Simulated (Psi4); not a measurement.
**Excited-state calculation, with input and output: SiH2Cl2**

The run: excited-state calculation of SiH2Cl2, SMILES Cl[SiH2]Cl. Method and program: TDA (B3LYP)/6-311+G**, RKS (Psi4 1.11).

The geometry comes from this level: PBE0-D4/def2-TZVP.

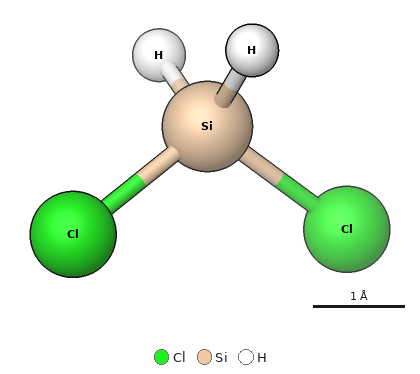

Figure 1. The structure as given in the input (ball-and-stick view, seen at a tilt). Bond lengths as drawn: Cl–Si 2.04 Å and H–Si 1.48 Å.

Input (calc.dat)
```python
memory 1600 MB

molecule {
  Cl    -1.036100    -0.393400     1.609300
  Si     0.136800    -0.071700    -0.028900
  Cl    -0.799200     1.196800    -1.324000
  H      0.352000    -1.362200    -0.711200
  H      1.396500     0.556600     0.413400
  symmetry c1
}

set {
  basis 6-311+G**
  puream true
  scf_type pk
  dft_radial_points 99
  dft_spherical_points 590
  save_jk true
}

from psi4.driver.procrouting.response.scf_response import tdscf_excitations
e_tot, wfn = energy('b3lyp', return_wfn=True)
states = tdscf_excitations(wfn, states=12, tda=True)
print_variables()
```

Command:
```bash
psi4 calc.dat calc.out -n 1
```

Output
```
Psi4 1.11 release

   => Loading Basis Set <=

    Name: 6-311+G**
    Role: ORBITAL
    Keyword: BASIS

         ---------------------------------------------------------
                                   SCF
                              RKS Reference
                        1 Threads,   1525 MiB Core
         ---------------------------------------------------------

  ==> Geometry <==

    Molecular point group: c1
    Full point group: C1

    Geometry (in Angstrom), charge = 0, multiplicity = 1:

       Center              X                  Y                   Z               Mass
    ------------   -----------------  -----------------  -----------------  -----------------
         CL          -0.449802147562    -0.646337610799     1.520558629271    34.968852682000
         SI           0.723097852438    -0.324637610799    -0.117641370729    27.976926534650
         CL          -0.212902147562     0.943862389201    -1.412741370729    34.968852682000
         H            0.938297852438    -1.615137610799    -0.799941370729     1.007825032230
         H            1.982797852438     0.303662389201     0.324658629271     1.007825032230

  Running in c1 symmetry.

  Rotational constants: A =      0.47199  B =      0.08485  C =      0.07384 [cm^-1]
  Rotational constants: A =  14149.76769  B =   2543.71561  C =   2213.57312 [MHz]
  Nuclear repulsion =  191.963420987880852

  Charge       = 0
  Multiplicity = 1
  Electrons    = 50
  Nalpha       = 25
  Nbeta        = 25

  ==> Algorithm <==

  SCF Algorithm Type is PK.
  DIIS enabled.
  MOM disabled.
  Fractional occupation disabled.
  Guess Type is SAD.
  Energy threshold   = 1.00e-06
  Density threshold  = 1.00e-06
  Integral threshold = 1.00e-12

  ==> Primary Basis <==

  Basis Set: 6-311+G**
    Blend: 6-311+G**
    Number of shells: 50
    Number of basis functions: 102
    Number of Cartesian functions: 105
    Spherical Harmonics?: true
    Max angular momentum: 2

  ==> DFT Potential <==

   => LibXC <=

    Version 7.1.2

   => Composite Functional: B3LYP <=

    B3LYP Hyb-GGA Exchange-Correlation Functional

    Deriv               =              1
    GGA                 =           TRUE
    Meta                =          FALSE

    Exchange Hybrid     =           TRUE
    MP2 Hybrid          =          FALSE

   => Exchange Functionals <=

    0.0800   Slater exchange
    0.7200         Becke 88

   => Exact (HF) Exchange <=

    0.2000               HF

   => Correlation Functionals <=

    0.1900   Vosko, Wilk & Nusair (VWN5_RPA)
    0.8100   Lee, Yang & Parr

   => LibXC Density Thresholds  <==

    XC_HYB_GGA_XC_B3LYP:  1.00E-15

   => Molecular Quadrature <=

    Radial Scheme          =       TREUTLER
    Pruning Scheme         =           NONE
    Nuclear Scheme         =       TREUTLER

    Blocking Scheme        =         OCTREE
    BS radius alpha        =              1
    Pruning alpha          =              1
    Radial Points          =             99
    Spherical Points       =            590
    Total Points           =         281764
    Total Blocks           =           2144
    Max Points             =            256
    Max Functions          =             93
    Weights Tolerance      =       1.00E-15

  ==> Integral Setup <==

  Using in-core PK algorithm.
   Calculation information:
      Number of atoms:                   5
      Number of AO shells:              50
      Number of primitives:             89
      Number of atomic orbitals:       105
      Number of basis functions:       102

      Integral cutoff                 1.00e-12
      Number of threads:                 1

  Performing in-core PK
  Using 27599262 doubles for integral storage.
  We computed 655837 shell quartets total.
  Whereas there are 813450 unique shell quartets.

  ==> DiskJK: Disk-Based J/K Matrices <==

    J tasked:                  Yes
    K tasked:                  Yes
    wK tasked:                  No
    Memory [MiB]:              825
    Schwarz Cutoff:          1E-12

  Cached 50.0% of DFT collocation blocks in 0.289 [GiB].

  Minimum eigenvalue in the overlap matrix is 2.9080567302E-03.
  Reciprocal condition number of the overlap matrix is 4.2954471192E-04.
    Using symmetric orthogonalization.

  ==> Pre-Iterations <==

  SCF Guess: Superposition of Atomic Densities via on-the-fly atomic UHF (no occupation information).

   -------------------------
    Irrep   Nso     Nmo
   -------------------------
     A        102     102
   -------------------------
    Total     102     102
   -------------------------

  ==> Iterations <==

                        Total Energy        Delta E     RMS |[F,P]|

   @RKS iter SAD: -1211.10885899140840   -1.21111e+03   0.00000e+00
   @RKS iter   1: -1211.20904989742371   -1.00191e-01   4.11844e-03 ADIIS/DIIS
   @RKS iter   2: -1211.23280951952756   -2.37596e-02   2.91382e-03 ADIIS/DIIS
   @RKS iter   3: -1211.26406110564631   -3.12516e-02   3.24370e-04 ADIIS/DIIS
   @RKS iter   4: -1211.26465734995213   -5.96244e-04   4.83368e-05 DIIS
   @RKS iter   5: -1211.26466555552815   -8.20558e-06   2.17661e-05 DIIS
   @RKS iter   6: -1211.26466815604090   -2.60051e-06   2.90246e-06 DIIS
   @RKS iter   7: -1211.26466820715154   -5.11106e-08   3.47916e-07 DIIS
  Energy and wave function converged.

  ==> Post-Iterations <==

   Electrons on quadrature grid:
      Ntotal   =   49.9999991675 ; deviation = -8.325e-07

    Orbital Energies [Eh]
    ---------------------

    Doubly Occupied:

       1A   -101.562433     2A   -101.562428     3A    -66.186043
       4A     -9.478275     5A     -9.478266     6A     -7.240466
       7A     -7.240459     8A     -7.234211     9A     -7.234204
      10A     -7.233878    11A     -7.233872    12A     -5.354962
      13A     -3.715441    14A     -3.713416    15A     -3.710614
      16A     -0.865160    17A     -0.839920    18A     -0.563482
      19A     -0.427696    20A     -0.423542    21A     -0.422707
      22A     -0.354398    23A     -0.348862    24A     -0.339032
      25A     -0.329566

    Virtual:

      26A     -0.021697    27A     -0.017460    28A     -0.007042
      29A      0.024516    30A      0.037581    31A      0.047568
      32A      0.057002    33A      0.061455    34A      0.072626
      35A      0.088491    36A      0.092239    37A      0.098627
      38A      0.115196    39A      0.128202    40A      0.136829
      41A      0.157807    42A      0.234490    43A      0.241989
      44A      0.252042    45A      0.346933    46A      0.379310
      47A      0.397226    48A      0.407985    49A      0.414308
      50A      0.418606    51A      0.475149    52A      0.493783
      53A      0.505036    54A      0.506629    55A      0.527213
      56A      0.650476    57A      0.718058    58A      0.774435
      59A      0.836750    60A      0.847863    61A      0.851616
      62A      0.855346    63A      0.860310    64A      0.888654
      65A      0.902766    66A      0.905861    67A      0.918395
      68A      1.003614    69A      1.186966    70A      1.189768
      71A      1.203578    72A      1.305298    73A      1.359594
      74A      1.365255    75A      1.436895    76A      1.550380
      77A      1.584974    78A      1.919907    79A      2.075873
      80A      2.249407    81A      2.252462    82A      2.256344
      83A      2.257578    84A      2.380862    85A      2.387196
      86A      2.584388    87A      2.594160    88A      5.506067
      89A      9.637741    90A      9.677309    91A     11.300918
      92A     11.303910    93A     11.354632    94A     25.803092
      95A     25.844184    96A     25.849512    97A     25.855364
      98A     26.160216    99A     26.206603   100A    140.946649
     101A    215.619070   102A    215.667885

    Final Occupation by Irrep:
              A
    DOCC [    25 ]
    NA   [    25 ]
    NB   [    25 ]

  @RKS Final Energy: -1211.26466820715154

   => Energetics <=

    Nuclear Repulsion Energy =            191.9634209878808520
    One-Electron Energy =               -2055.4551652991676747
    Two-Electron Energy =                 715.2496601746770466
    DFT Exchange-Correlation Energy =     -63.0225840705417681
    Empirical Dispersion Energy =           0.0000000000000000
    VV10 Nonlocal Energy =                  0.0000000000000000
    Total Energy =                      -1211.2646682071515443

Computation Completed

Properties will be evaluated at   0.000000,   0.000000,   0.000000 [a0]

Properties computed using the SCF density matrix

 Multipole Moments:

 ------------------------------------------------------------------------------------
     Multipole            Electronic (a.u.)      Nuclear  (a.u.)        Total (a.u.)
 ------------------------------------------------------------------------------------

 L = 1.  Multiply by 2.5417464519 to convert [e a0] to [Debye]
 Dipole X            :         -2.8050571            3.3608640            0.5558068
 Dipole Y            :          1.2594493           -1.5089095           -0.2494602
 Dipole Z            :          0.4563236           -0.5468273           -0.0905037
 Magnitude           :                                                    0.6159079

 ------------------------------------------------------------------------------------

	total time  =          4 seconds =       0.07 minutes

******************************************************************************************
**********                               WARNING                                **********
**********       The names of excited state variables changed between 1.5       **********
**********     and 1.6. For a quick solution, remove the symmetry specifier     **********
**********   from the variable name. For full details, see 'Notes on Psivars'   **********
**********                        in the documentation.                         **********
******************************************************************************************

         ---------------------------------------------------------
                         TDSCF excitation energies
         ---------------------------------------------------------

  ==> Options <==

     Residual threshold  : 1.0000e-04
     Initial guess       : denominators
     Reference           : RHF
     Solver type         : TDA (Davidson)

  ==> Requested Excitations <==

      12 singlet states with A symmetry

  ==> Seeking the lowest 12 singlet states with A symmetry

                         Generalized Davidson Solver

  ==> Options <==

    Max number of iterations        = 60
    Eigenvector tolerance           = 1.0000e-04
    Max number of expansion vectors = 2400

  => Iterations <=
                           Max[D[value]]     Max[|R|]   # vectors
  DavidsonSolver iter   1:   3.16744e-01  4.63939e-02     48
  DavidsonSolver iter   2:   3.39524e-03  1.12706e-02     60
  DavidsonSolver iter   3:   1.12226e-04  1.91448e-03     72
  DavidsonSolver iter   4:   3.21995e-06  2.64704e-04     84
  DavidsonSolver iter   5:   4.48237e-08  7.27950e-05     88      Converged

******************************************************************************************
**********                               WARNING                                **********
**********  Length-gauge rotatory strengths are **NOT** gauge-origin invariant  **********
******************************************************************************************

                                    Excitation Energy         Total Energy        Oscillator Strength             Rotatory Strength
     #   Sym: GS->ES (Trans)        au              eV              au          au (length)    au (velocity)    au (length)    au (velocity)
    ---- -------------------- --------------- --------------- --------------- --------------- --------------- --------------- ---------------
     1        A->A (1 A)       0.26644         7.25021        -1210.99823      0.0128          0.0149         -0.0000         -0.0000
     2        A->A (1 A)       0.27227         7.40898        -1210.99239      0.0000          0.0000          0.0000         -0.0000
     3        A->A (1 A)       0.28214         7.67746        -1210.98253      0.0324          0.0244          0.0000          0.0000
     4        A->A (1 A)       0.28610         7.78508        -1210.97857      0.0000          0.0000          0.0000          0.0000
     5        A->A (1 A)       0.28705         7.81112        -1210.97761      0.0303          0.0110          0.0000          0.0000
     6        A->A (1 A)       0.28956         7.87931        -1210.97511      0.0055          0.0041         -0.0000         -0.0000
     7        A->A (1 A)       0.29454         8.01494        -1210.97012      0.0244          0.0448          0.0000          0.0000
     8        A->A (1 A)       0.29465         8.01781        -1210.97002      0.0259          0.0339          0.0000          0.0000
     9        A->A (1 A)       0.29932         8.14488        -1210.96535      0.0131          0.0131          0.0000          0.0000
     10       A->A (1 A)       0.30900         8.40837        -1210.95567      0.1243          0.0531         -0.0000         -0.0000
     11       A->A (1 A)       0.30943         8.41997        -1210.95524      0.0000          0.0000         -0.0000         -0.0000
     12       A->A (1 A)       0.31576         8.59222        -1210.94891      0.0008          0.0032          0.0000          0.0000

Contributing excitations
Only contributions with abs(coeff) > 1.00e-01 will be printed:

Excited State    1 (1 A):   0.26644 au   171.01 nm f = 0.0128
  Sums of squares: Xssq =  1.000000e+00
     25a  ->  26a    -0.989201 (97.852%)

Excited State    2 (1 A):   0.27227 au   167.34 nm f = 0.0000
  Sums of squares: Xssq =  1.000000e+00
     25a  ->  27a     0.988713 (97.755%)

Excited State    3 (1 A):   0.28214 au   161.49 nm f = 0.0324
  Sums of squares: Xssq =  1.000000e+00
     22a  ->  27a    -0.381776 (14.575%)
     24a  ->  26a    -0.912859 (83.331%)

Excited State    4 (1 A):   0.28610 au   159.26 nm f = 0.0000
  Sums of squares: Xssq =  1.000000e+00
     23a  ->  26a    -0.987350 (97.486%)
     25a  ->  27a     0.100146 ( 1.003%)

Excited State    5 (1 A):   0.28705 au   158.73 nm f = 0.0303
  Sums of squares: Xssq =  1.000000e+00
     24a  ->  27a     0.982533 (96.537%)

Excited State    6 (1 A):   0.28956 au   157.35 nm f = 0.0055
  Sums of squares: Xssq =  1.000000e+00
     23a  ->  27a     0.200936 ( 4.038%)
     25a  ->  28a     0.972970 (94.667%)

Excited State    7 (1 A):   0.29454 au   154.69 nm f = 0.0244
  Sums of squares: Xssq =  1.000000e+00
     22a  ->  26a    -0.992129 (98.432%)

Excited State    8 (1 A):   0.29465 au   154.64 nm f = 0.0259
  Sums of squares: Xssq =  1.000000e+00
     23a  ->  27a    -0.972804 (94.635%)
     25a  ->  28a     0.198862 ( 3.955%)

Excited State    9 (1 A):   0.29932 au   152.22 nm f = 0.0131
  Sums of squares: Xssq =  1.000000e+00
     22a  ->  27a     0.164981 ( 2.722%)
     24a  ->  28a     0.979056 (95.855%)

Excited State   10 (1 A):   0.30900 au   147.45 nm f = 0.1243
  Sums of squares: Xssq =  1.000000e+00
     19a  ->  26a    -0.165102 ( 2.726%)
     22a  ->  27a     0.868998 (75.516%)
     23a  ->  33a     0.176175 ( 3.104%)
     24a  ->  26a    -0.345652 (11.947%)
     24a  ->  28a    -0.160692 ( 2.582%)

Excited State   11 (1 A):   0.30943 au   147.25 nm f = 0.0000
  Sums of squares: Xssq =  1.000000e+00
     23a  ->  28a     0.990682 (98.145%)

Excited State   12 (1 A):   0.31576 au   144.30 nm f = 0.0008
  Sums of squares: Xssq =  1.000000e+00
     22a  ->  28a     0.979843 (96.009%)
     25a  ->  29a    -0.110529 ( 1.222%)

******************************************************************************************
**********                               WARNING                                **********
**********       The names of excited state variables changed between 1.5       **********
**********     and 1.6. For a quick solution, remove the symmetry specifier     **********
**********   from the variable name. For full details, see 'Notes on Psivars'   **********
**********                        in the documentation.                         **********
******************************************************************************************

  Variable Map:
  ----------------------------------------------------------------------------
  "CURRENT ENERGY"              =>   -1211.264668207152
  "CURRENT REFERENCE ENERGY"    =>   -1211.264668207152
  "DD SOLVATION ENERGY"         =>       0.000000000000
  "DFT FUNCTIONAL TOTAL ENERGY" =>   -1211.264668207152
  "DFT TOTAL ENERGY"            =>   -1211.264668207152
  "DFT VV10 ENERGY"             =>       0.000000000000
  "DFT XC ENERGY"               =>     -63.022584070542
  "GRID ELECTRONS ALPHA"        =>      24.999999583739
  "GRID ELECTRONS BETA"         =>      24.999999583739
  "GRID ELECTRONS TOTAL"        =>      49.999999167479
  "NUCLEAR REPULSION ENERGY"    =>     191.963420987881
  "ONE-ELECTRON ENERGY"         =>   -2055.455165299168
  "PCM POLARIZATION ENERGY"     =>       0.000000000000
  "PE ENERGY"                   =>       0.000000000000
  "SCF ITERATION ENERGY"        =>   -1211.264668207152
  "SCF ITERATIONS"              =>       7.000000000000
  "SCF TOTAL ENERGY"            =>   -1211.264668207152
  "TWO-ELECTRON ENERGY"         =>     715.249660174677
  "XC GRID RADIAL POINTS"       =>      99.000000000000
  "XC GRID SPHERICAL POINTS"    =>     590.000000000000
  "XC GRID TOTAL POINTS"        =>  281764.000000000000

  Array Variable Map:
  ----------------------------------------------------------------------------
  "CURRENT DIPOLE"              =>       0.555806826595 ... -0.090503726961 1 by 3
  "SCF DIPOLE"                  =>       0.555806826595 ... -0.090503726961 1 by 3
  "SCF TOTAL ENERGIES"          =>   -1211.108858991408 ... -1211.264668207152 1 by 8

    Psi4 run time: 0:00:39.06
```

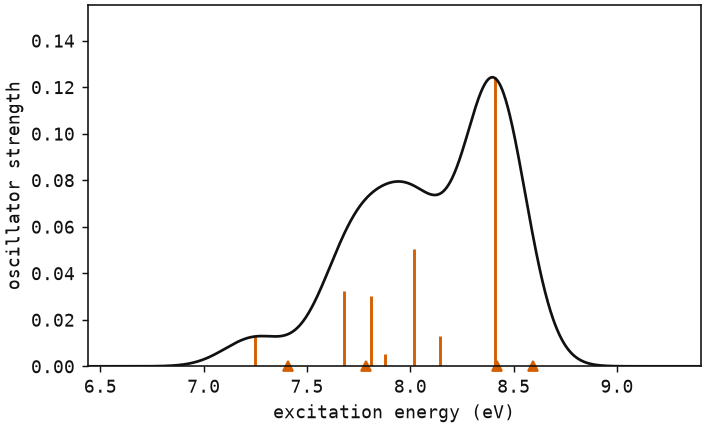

Figure 2. Computed excitations as sticks (degenerate states added up, dark ones marked on the axis), with a Gaussian envelope of 0.35 eV full width at half maximum, scaled to the tallest. Of the 12 states the lowest lies at 7.25 eV (f = 0.013); the strongest line is at 8.41 eV, or 147 nm (f = 0.124).

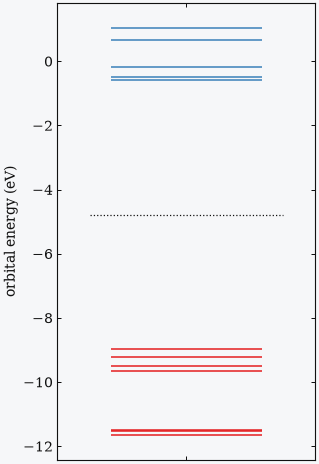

Figure 3. Orbital energies near the frontier; the dotted line parts filled from empty levels, and levels within 0.02 eV of each other stand side by side. Highest filled −8.97 eV, lowest empty −0.59 eV, 8.38 eV apart.

Key numbers

```csv
quantity,value
outcome,converged
total energy,−1211.264668 hartree
basis functions,102
HOMO,−8.97 eV
LUMO,−0.59 eV
dipole moment,1.57 D
lowest excitation,7.25 eV
hardware,"1 thread of AMD EPYC (Zen 5), 16 GiB of memory available, shared host"
wall time,40 s
peak memory,0.75 GiB
```
